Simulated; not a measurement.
## Run report: TiHCl2O, geometry relaxation

TiHCl2O, multiplicity 2, computed with B3LYP/def2-SVP, UKS.

Figures and captions count atoms from 1; the log counts them from 0 in places.

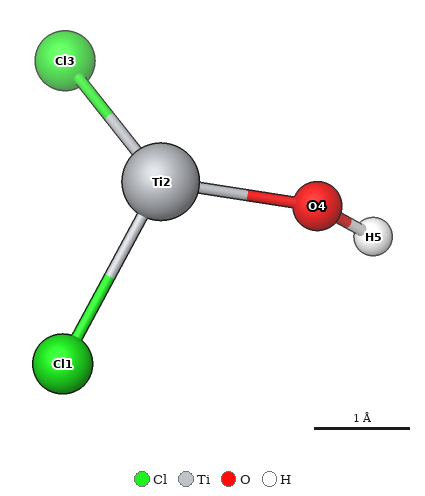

Figure 1. The input geometry (ball-and-stick view, seen at a tilt; atoms are numbered from 1 in the order of the input). Sticks mark near contacts.

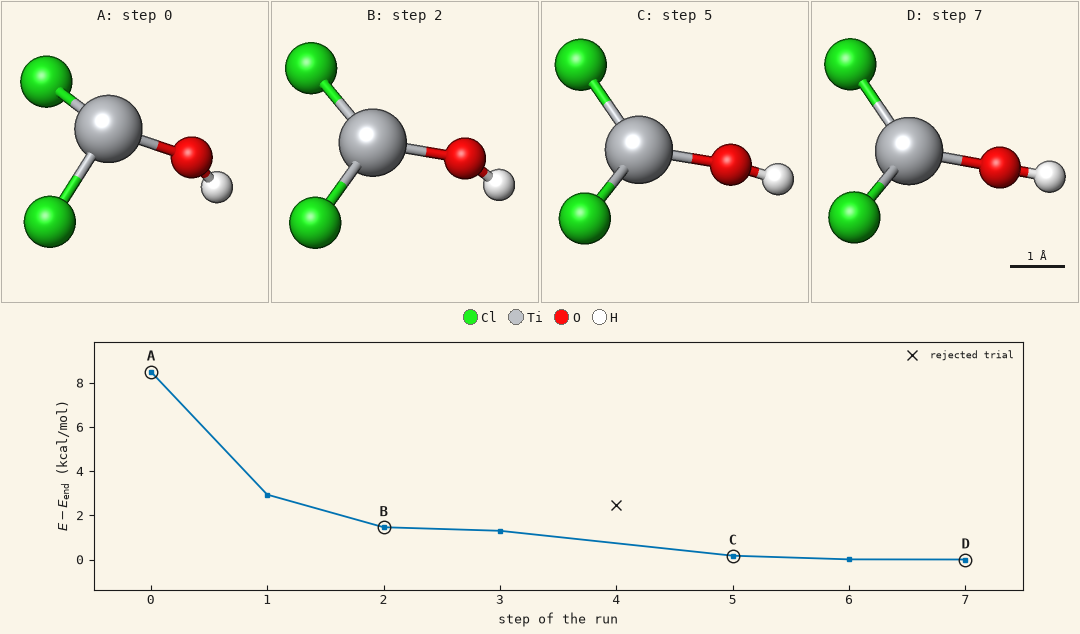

Figure 2. Frames of the relaxation (ball-and-stick view, seen at a tilt) above the curves, on which the letters mark them (the first geometry is step 0 here and step 1 in the log).

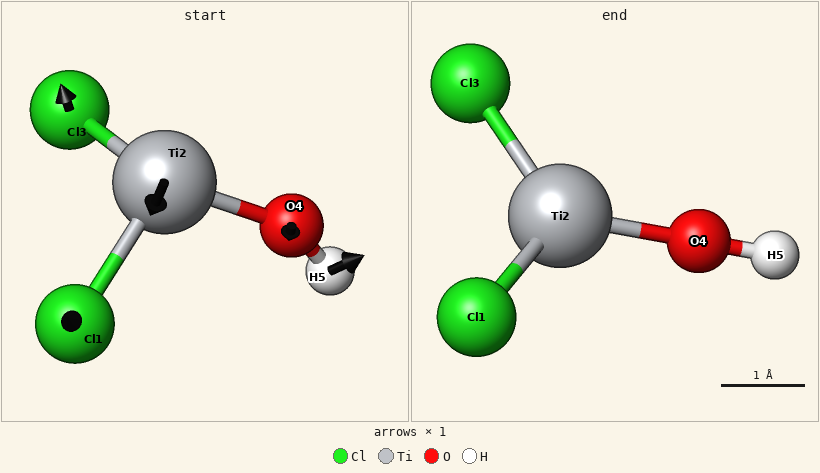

Figure 3. Before (left) and after (right) the relaxation, at one scale (ball-and-stick view, seen at a tilt). The black arrows give the displacements, at true length. The atom that moves furthest after the best rigid fit is Ti2 (0.63 Å). By element the largest moves are Ti 0.63 Å, H 0.51 Å, Cl 0.36 Å, O 0.28 Å. Distances before and after: Cl1–Ti2 2.179 → 2.221 Å, Ti2–O4 1.745 → 1.754 Å, O4–H5 0.958 → 0.963 Å. Among the angles that change: Ti2–O4–H5 146.9° → 179.7°, Cl1–Ti2–Cl3 108.5° → 120.9°, Cl1–Ti2–O4 109.1° → 119.6°. The energy falls by 8.51 kcal/mol in 7 geometry steps. The largest force component goes from 0.71 to 0.0031 eV/Å. The line search rejected the trial step at point 4 (counted from 0) and went back. (Atoms are counted from 1 in the order of the input.)

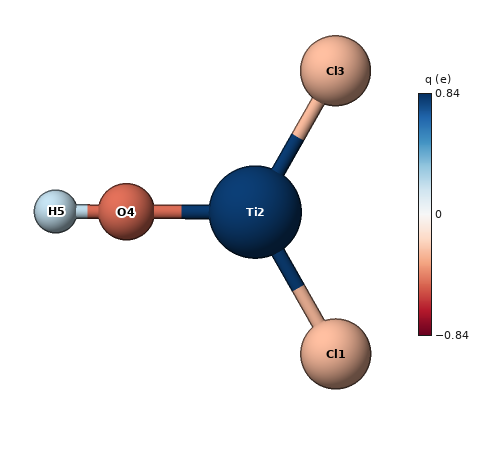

Figure 4. Mulliken charges, as the colour of each atom (ball-and-stick view, seen on its broad side; atoms are numbered from 1 in the order of the input). By element: Cl −0.27, Ti +0.80, O −0.47 and H +0.21 e.

These pictures come from the run below.

The input
```yaml
crystal:
  periodic: [false, false, false]
  atoms:
    - {symbol: Cl, position_ang: [-1.629250, -0.831330, 1.360800]}
    - {symbol: Ti, position_ang: [-0.080580, -0.347470, -0.093680]}
    - {symbol: Cl, position_ang: [1.757320, -1.362960, 0.488070]}
    - {symbol: O, position_ang: [0.191890, 1.375840, -0.087440]}
    - {symbol: H, position_ang: [0.454040, 2.144630, 0.420190]}
basis:
  gaussian:
    orbitals: def2-SVP
magnetization:
  spin_polarized: true
  initial_magnetization: 1
hamiltonian:
  xc: {name: B3LYP}
relax: {}
```

Command:
```bash
dft run job.yaml --threads 1 --pin off --max-ram 3480MiB --events-out events.jsonl --progress --plain --runs-dir runs
```

Log
```
The last accepted step is kept in runs//last_step.txt (removed where the run ends without a failure and the disk answers)
Functional definition: B3LYP
  name "B3LYP"
  parameter a0 = 0.2
  parameter ax = 0.72
  parameter ac = 0.81
  exchange = (1 - a0 - ax)*slater_x + ax*b88_x + a0*exact_x
  correlation = (1 - ac)*vwn_rpa_c + ac*lyp_c
936 factors; integrals over basis functions are off by at most 3.0e-4 eV
mean field evaluation 1: about -50211.2893 eV, gradient 4.0e1 eV
mean field evaluation 2: about -50120.1580 eV, gradient 1.6e2 eV
mean field evaluation 4: about -50215.5443 eV, gradient 1.8e1 eV
mean field evaluation 8: about -50217.2916 eV, gradient 1.8e-1 eV
mean field evaluation 16: about -50217.2935 eV, gradient 3.5e-3 eV
mean field evaluation 32: about -50216.9961 eV, gradient 2.6e0 eV
mean field -50217.29352277 eV, -1845.4514984576 hartree, gradient 9.0e-7 eV, S^2 0.753343; 4 other end points of the search recorded, 0 dependent functions left out
the calculation of the forces begins
reference -50217.29383630 eV, -1845.4515099798 hartree; 33, 32 occupied and 53, 54 virtual orbitals, 936 factors
relax step   1: F+E_penalty+E_count = -50217.29352277 eV  Δ(F+E_penalty+E_count) = +0.000e0 eV  max|allowed force component| = 7.088e-1 eV/Å  Δτ_max = 0.0000 Å  (127 SCF iters, accepted)
these checks for a lower state are left out or cut short: starts, cluster_reference, orbital_swaps, neighbouring_geometries, increment
936 factors; integrals over basis functions are off by at most 2.6e-4 eV
mean field -50217.53515580 eV, -1845.4603783077 hartree, gradient 1.8e-5 eV, S^2 0.753803; 0 other end points of the search recorded, 0 dependent functions left out
the calculation of the forces begins
reference -50217.53547853 eV, -1845.4603901680 hartree; 33, 32 occupied and 53, 54 virtual orbitals, 936 factors
relax step   2: F+E_penalty+E_count = -50217.53515580 eV  Δ(F+E_penalty+E_count) = -2.416e-1 eV  max|allowed force component| = 5.416e-1 eV/Å  Δτ_max = 0.1950 Å  (66 SCF iters, accepted)
these checks for a lower state are left out or cut short: starts, cluster_reference, orbital_swaps, neighbouring_geometries, increment
936 factors; integrals over basis functions are off by at most 2.3e-4 eV
mean field -50217.59919427 eV, -1845.4627316783 hartree, gradient 2.2e-5 eV, S^2 0.753967; 0 other end points of the search recorded, 0 dependent functions left out
the calculation of the forces begins
reference -50217.59952079 eV, -1845.4627436776 hartree; 33, 32 occupied and 53, 54 virtual orbitals, 936 factors
relax step   3: F+E_penalty+E_count = -50217.59919427 eV  Δ(F+E_penalty+E_count) = -6.404e-2 eV  max|allowed force component| = 3.603e-1 eV/Å  Δτ_max = 0.1960 Å  (65 SCF iters, accepted)
these checks for a lower state are left out or cut short: starts, cluster_reference, orbital_swaps, neighbouring_geometries, increment
936 factors; integrals over basis functions are off by at most 2.7e-4 eV
mean field -50217.60621876 eV, -1845.4629898232 hartree, gradient 2.1e-5 eV, S^2 0.753544; 0 other end points of the search recorded, 0 dependent functions left out
the calculation of the forces begins
reference -50217.60654117 eV, -1845.4630016718 hartree; 33, 32 occupied and 53, 54 virtual orbitals, 936 factors
relax step   4: F+E_penalty+E_count = -50217.60621876 eV  Δ(F+E_penalty+E_count) = -7.024e-3 eV  max|allowed force component| = 1.346e0 eV/Å  Δτ_max = 0.2000 Å  (65 SCF iters, accepted)
these checks for a lower state are left out or cut short: starts, cluster_reference, orbital_swaps, neighbouring_geometries, increment
936 factors; integrals over basis functions are off by at most 2.0e-4 eV
mean field evaluation 64: about -50217.1196 eV, gradient 8.5e0 eV
mean field -50217.55482082 eV, -1845.4611009838 hartree, gradient 2.1e-5 eV, S^2 0.754114; 0 other end points of the search recorded, 0 dependent functions left out
the calculation of the forces begins
reference -50217.55514611 eV, -1845.4611129380 hartree; 33, 32 occupied and 53, 54 virtual orbitals, 936 factors
relax step   5: F+E_penalty+E_count = -50217.55482082 eV  Δ(F+E_penalty+E_count) = +5.140e-2 eV  max|allowed force component| = 4.197e0 eV/Å  Δτ_max = 0.1601 Å  (64 SCF iters, rejected (line search))
these checks for a lower state are left out or cut short: starts, cluster_reference, orbital_swaps, neighbouring_geometries, increment
936 factors; integrals over basis functions are off by at most 2.5e-4 eV
mean field -50217.65513285 eV, -1845.4647873829 hartree, gradient 2.0e-5 eV, S^2 0.753808; 0 other end points of the search recorded, 0 dependent functions left out
the calculation of the forces begins
reference -50217.65545677 eV, -1845.4647992870 hartree; 33, 32 occupied and 53, 54 virtual orbitals, 936 factors
relax step   6: F+E_penalty+E_count = -50217.65513285 eV  Δ(F+E_penalty+E_count) = -4.891e-2 eV  max|allowed force component| = 3.003e-1 eV/Å  Δτ_max = 0.0784 Å  (63 SCF iters, accepted)
these checks for a lower state are left out or cut short: starts, cluster_reference, orbital_swaps, neighbouring_geometries, increment
936 factors; integrals over basis functions are off by at most 2.8e-4 eV
mean field -50217.66234890 eV, -1845.4650525678 hartree, gradient 2.5e-5 eV, S^2 0.753797; 0 other end points of the search recorded, 0 dependent functions left out
the calculation of the forces begins
reference -50217.66267244 eV, -1845.4650644580 hartree; 33, 32 occupied and 53, 54 virtual orbitals, 936 factors
relax step   7: F+E_penalty+E_count = -50217.66234890 eV  Δ(F+E_penalty+E_count) = -7.216e-3 eV  max|allowed force component| = 4.965e-2 eV/Å  Δτ_max = 0.0715 Å  (60 SCF iters, accepted)
these checks for a lower state are left out or cut short: starts, cluster_reference, orbital_swaps, neighbouring_geometries, increment
936 factors; integrals over basis functions are off by at most 2.8e-4 eV
mean field -50217.66261911 eV, -1845.4650624980 hartree, gradient 1.9e-5 eV, S^2 0.753794; 0 other end points of the search recorded, 0 dependent functions left out
the calculation of the forces begins
reference -50217.66294265 eV, -1845.4650743881 hartree; 33, 32 occupied and 53, 54 virtual orbitals, 936 factors
relax step   8: F+E_penalty+E_count = -50217.66261911 eV  Δ(F+E_penalty+E_count) = -2.702e-4 eV  max|allowed force component| = 3.076e-3 eV/Å  Δτ_max = 0.0111 Å  (61 SCF iters, accepted)
936 factors; integrals over basis functions are off by at most 2.8e-4 eV
mean field evaluation 96: about -50217.6396 eV, gradient 9.7e-2 eV
mean field evaluation 128: about -50217.1362 eV, gradient 3.5e0 eV
mean field -50217.66261911 eV, -1845.4650624980 hartree, gradient 1.9e-5 eV, S^2 0.753794; 5 other end points of the search recorded, 0 dependent functions left out
the calculation of the forces begins
reference -50217.66294265 eV, -1845.4650743881 hartree; 33, 32 occupied and 53, 54 virtual orbitals, 936 factors
Total energy: -50217.66294265 eV, -1845.4650743881 hartree
Atom 0 at    -1.873808    -1.026040     1.190907 Å, force    -0.000259     0.001503    -0.000652 eV/Å
Atom 1 at     0.089674    -0.249726     0.502167 Å, force     0.000373     0.000364     0.000805 eV/Å
Atom 2 at     1.824202    -1.611235     0.237711 Å, force     0.000256     0.001395    -0.000781 eV/Å
Atom 3 at     0.274577     1.462607     0.168168 Å, force     0.000345    -0.000186     0.000989 eV/Å
Atom 4 at     0.378774     2.403105    -0.011013 Å, force    -0.000716    -0.003076    -0.000361 eV/Å
Dipole moment:     0.070726     0.650868    -0.127692 e Å
```

Trajectory as extended XYZ (Å, eV, eV/Å), 8 frames, from step=1 to step=8
```
5
Properties=species:S:1:pos:R:3:forces:R:3 step=1 energy=-50217.29352
Cl   -1.6293   -0.8313    1.3608   -0.7088  -0.2812   0.1893
Ti   -0.0806   -0.3475   -0.0937    0.1299   0.2006   0.3926
Cl    1.7573   -1.3630    0.4881    0.6003  -0.4867  -0.1478
O     0.1919    1.3758   -0.0874   -0.1138   0.2922  -0.6170
H     0.4540    2.1446    0.4202    0.0925   0.2751   0.1829
5
Properties=species:S:1:pos:R:3:forces:R:3 step=2 energy=-50217.53516
Cl   -1.7862   -0.8981    1.3455    0.1058  -0.0126  -0.2435
Ti   -0.0285   -0.3208    0.0924    0.1674   0.1261   0.5416
Cl    1.8609   -1.4723    0.4048   -0.2102   0.0347  -0.1626
O     0.2006    1.4211   -0.0968   -0.0014  -0.0131   0.0191
H     0.4466    2.2487    0.3421   -0.0615  -0.1351  -0.1546
5
Properties=species:S:1:pos:R:3:forces:R:3 step=3 energy=-50217.59919
Cl   -1.8528   -0.9543    1.2997    0.2647   0.0747  -0.1763
Ti    0.0267   -0.2847    0.2770    0.0370   0.0621   0.1194
Cl    1.8792   -1.5464    0.3377   -0.2808   0.1628  -0.0358
O     0.2046    1.4438   -0.0892    0.0972   0.0045   0.3603
H     0.4357    2.3203    0.2628   -0.1180  -0.3041  -0.2676
5
Properties=species:S:1:pos:R:3:forces:R:3 step=4 energy=-50217.60622
Cl   -1.8499   -0.9766    1.2098   -0.5219  -0.2265   0.2423
Ti    0.0784   -0.2649    0.4692   -0.0523  -0.0787  -0.1576
Cl    1.8275   -1.5575    0.2617    0.4831  -0.3861  -0.0165
O     0.2295    1.4109    0.0255    0.2484   1.3458   0.1327
H     0.4081    2.3668    0.1217   -0.1573  -0.6545  -0.2009
5
Properties=species:S:1:pos:R:3:forces:R:3 step=5 energy=-50217.55482 accepted=F
Cl   -1.8684   -1.0371    1.2147    0.0835   0.0071  -0.0537
Ti    0.0733   -0.2722    0.4520    0.1979   1.5157  -0.1684
Cl    1.8277   -1.6225    0.2619   -0.0938   0.0356  -0.0081
O     0.2760    1.5040    0.1472   -0.5092  -4.1974   0.6114
H     0.3848    2.4066    0.0121    0.3216   2.6390  -0.3812
5
Properties=species:S:1:pos:R:3:forces:R:3 step=6 energy=-50217.65513
Cl   -1.8748   -1.0080    1.2105   -0.0450  -0.0445   0.0336
Ti    0.0799   -0.2659    0.4753    0.0143   0.3003  -0.1310
Cl    1.8394   -1.5951    0.2529    0.0404  -0.0585   0.0117
O     0.2522    1.4454    0.0921    0.0460   0.0811   0.1283
H     0.3967    2.4023    0.0571   -0.0557  -0.2783  -0.0425
5
Properties=species:S:1:pos:R:3:forces:R:3 step=7 energy=-50217.66235
Cl   -1.8677   -1.0316    1.1949   -0.0133   0.0065   0.0008
Ti    0.0874   -0.2485    0.4928    0.0027   0.0158  -0.0007
Cl    1.8194   -1.6149    0.2445    0.0131   0.0022  -0.0059
O     0.2722    1.4648    0.1579    0.0049   0.0252   0.0030
H     0.3822    2.4089   -0.0022   -0.0074  -0.0496   0.0028
5
Properties=species:S:1:pos:R:3:forces:R:3 step=8 energy=-50217.66262
Cl   -1.8738   -1.0260    1.1909   -0.0003   0.0015  -0.0007
Ti    0.0897   -0.2497    0.5022    0.0004   0.0004   0.0008
Cl    1.8242   -1.6112    0.2377    0.0003   0.0014  -0.0008
O     0.2746    1.4626    0.1682    0.0003  -0.0002   0.0010
H     0.3788    2.4031   -0.0110   -0.0007  -0.0031  -0.0004
```

Key numbers

| quantity | value |
| --- | --- |
| outcome | converged |
| total energy | −1845.465074 hartree |
| basis functions | 86 |
| largest force | 0.003 eV/Å |
| ⟨S²⟩ | 0.754 |
| SCF solution under orbital rotations | stable |
| dipole moment | 3.20 D |
| hardware | 1 thread of Arm Neoverse V2, 24 GiB of memory available, shared host |
| wall time | 90 s |
| peak memory | 0.3 GiB |
